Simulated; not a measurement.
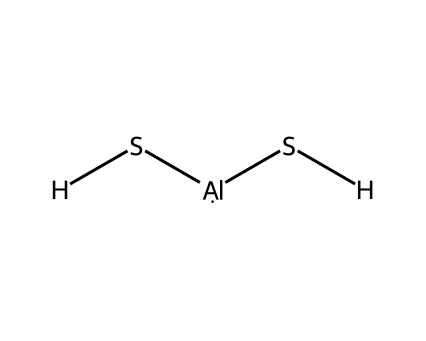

Source: calculation with the program.

2D structure. The species is neutral and a spin doublet.

### Write the SMILES.

[SH][Al][SH]

### Give the formula, hydrogens included.

AlH2S2.

### An optimisation with PBE0-D4/def2-TZVP gave a structure of which point group?

Cs.

The PBE0-D4/def2-TZVP relaxation behind this (5 atoms in its input) took 14 s of wall time on 2 threads of AMD EPYC 7R13. The host was shared with other jobs. The program was a development build.
